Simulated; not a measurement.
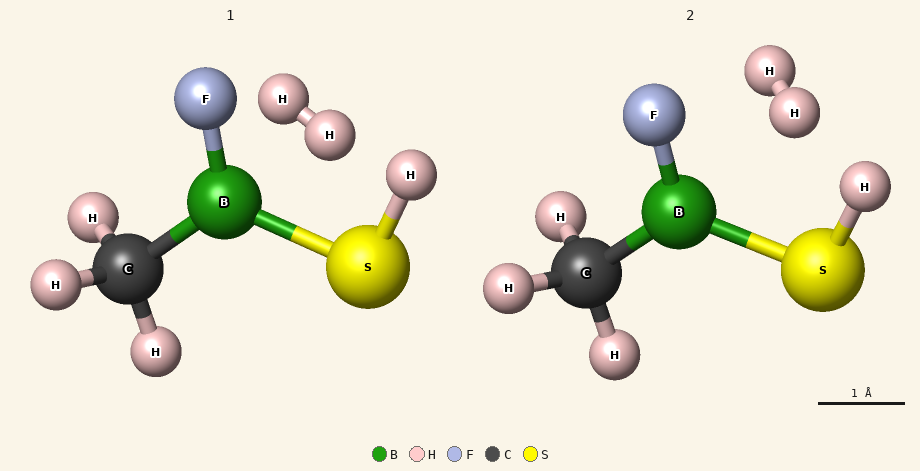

Two geometries of CH6BFS, drawn at one scale. One is the start of a relaxation, the other its converged end. A ball-and-stick model, seen from a free direction.

Theory: RKS PBE-D4/6-31G*. (no spin polarisation; force threshold 0.03 eV/Å; at most 50 steps)

**Which geometry has the lower energy?**

Structure 2 is the relaxed one. The run was meant to prepare an end point of a later path (reaction) calculation, from a guessed geometry; whether the relaxed structure still is that end point isn't judged here. The atom that moves furthest after the best rigid fit is an H atom (0.96 Å). By element the largest moves are H 0.96 Å, F 0.45 Å, B 0.28 Å, S 0.14 Å, C 0.13 Å. Near-neighbour distances that change, for instance: B–S 1.868 → 1.826 Å, H–H 0.713 → 0.751 Å. Over 14 accepted moves (18 points after the start) the energy falls by 22.0 kJ/mol. Largest force component: 1.7 eV/Å at the start, 0.014 eV/Å at the end. The line search rejected the trial steps at points 5, 10, 11, 13 of the run, counted from 0. The forces were under the threshold at step 6 (counted from 0), but the run went on from there.

Limits of the set-up: the start holds two separate molecules, 2.3 Å apart at their closest, whose relative position is a soft coordinate.

Time and hardware: the PBE-D4/6-31G* relaxation behind this (10 atoms in its input) needed 40 s of wall time on one thread of Intel Xeon Platinum 8124M (Skylake/Cascade Lake), with a peak memory of 0.16 GiB. Command: `dft run input.yaml --threads 1 --pin off --max-ram 2048MiB --backend cpu --events-out ev --progress --plain --runs-dir out`. The host was shared, so the time is rough. The program was a development build.
